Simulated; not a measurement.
# C2H7NOSi (charge −1): single-point calculation

The run: single-point calculation of C2H7NOSi, charge −1, multiplicity 2. Method and program: UKS B97/cc-pVTZ-DK.

The geometry comes from this level: PBE0-D4/def2-TZVP.

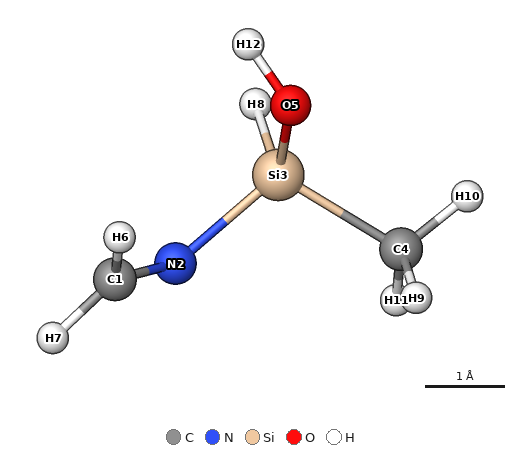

*The structure as given in the input (ball-and-stick view, seen at a tilt; atoms are numbered from 1 in the order of the input).*

Bond lengths as drawn: C–H 1.09 to 1.10 Å, C–N 1.26 Å, C–Si 1.85 Å, H–O 0.96 Å, H–Si 1.49 Å, N–Si 1.74 Å and O–Si 1.65 Å.

Input file:
```yaml
crystal:
  periodic: [false, false, false]
  atoms:
    - {symbol: C, position_ang: [-1.468938, 1.480850, 0.706738]}
    - {symbol: N, position_ang: [-1.270137, 0.511931, -0.068347]}
    - {symbol: Si, position_ang: [0.280702, -0.068261, -0.598813]}
    - {symbol: C, position_ang: [0.488799, -1.799916, 0.020623]}
    - {symbol: O, position_ang: [1.560252, 0.811246, -0.029645]}
    - {symbol: H, position_ang: [-0.666103, 2.096524, 1.141888]}
    - {symbol: H, position_ang: [-2.489151, 1.762745, 0.995129]}
    - {symbol: H, position_ang: [0.243556, 0.016273, -2.083362]}
    - {symbol: H, position_ang: [0.549708, -1.806196, 1.111797]}
    - {symbol: H, position_ang: [1.404746, -2.244093, -0.374637]}
    - {symbol: H, position_ang: [-0.358781, -2.419867, -0.278117]}
    - {symbol: H, position_ang: [1.802347, 1.603664, -0.509254]}
basis:
  gaussian: {orbitals: cc-pVTZ-DK}
total_charge: -1
magnetization: {spin_polarized: true, initial_magnetization: 1}
hamiltonian: {xc: {name: B97}}
kpoints: {mp_grid: {grid: [2, 2, 2]}}
output: {forces: true}
```

Machine: 4 threads of Intel Xeon, 15 GiB of memory available, shared host.

Command:
```bash
dft run in.yaml --threads 4 --pin off --events-out ev --progress --plain --max-ram 10444MiB
```

Log:
```
Error: invalid value for `basis.gaussian`: such a run doesn't read kpoints; remove what it names
```

Outcome:

| quantity | value |
| --- | --- |
| outcome | refused by the program |

What went wrong:

This input holds a deliberate fault: key. The program refused the input: “invalid value for `basis.gaussian`: such a run doesn't read kpoints; remove what it names”

The run behind this (12 atoms in its input) lasted 0.05 s of wall time on 4 threads of Intel Xeon 6975P-C. The machine was shared, so the time is rough. The program was a development build.
